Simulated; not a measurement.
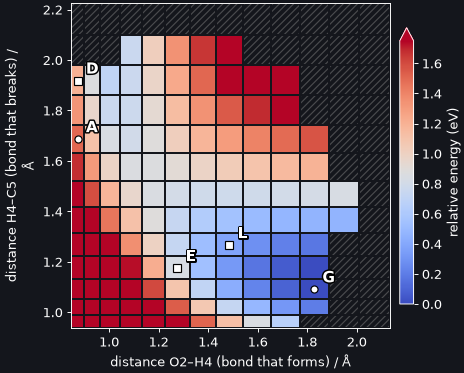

The reacting system CH5ClMgO. 
- The first coordinate is: distance O2–H4 (bond that forms); the second: distance H4–C5 (bond that breaks).
- Relaxed at each point: all other coordinates.
- The grid has 13 × 13 points. At 44 points there is no value.
- Points are written as (first, second).
- Energies are in eV, from the lowest grid point.
- Energies and slopes of some neighbouring points disagree (a jump in structure or state, or too coarse a mesh). The reference is spin-restricted, so regions where a bond is pulled apart into radicals lie too high.
- These are results of RKS PBE-D4/def2-SVP, not measurements.

Drawn: one coloured cell a grid point, one colour for all values above the top of the scale, hatched blanks where no value was computed, lettered points.

Is G the lowest point of the computed grid?

Yes. G, at (1.828 Å, 1.091 Å), has the lowest energy of the grid.

Rank the lettered points by energy, lowest first.

G (0.00 eV), L (0.38 eV), E (0.83 eV), D (1.20 eV), A (1.51 eV).

Run time: the run behind this (9 atoms in its input) took 39 min on one thread of Intel Xeon Platinum 8259CL (Skylake/Cascade Lake). Launch command: `dft run input.yaml --threads 1 --pin off --max-ram 2560MiB --backend cpu --events-out ev --progress --plain --runs-dir out`. The host was shared with other jobs. The program was a development build.
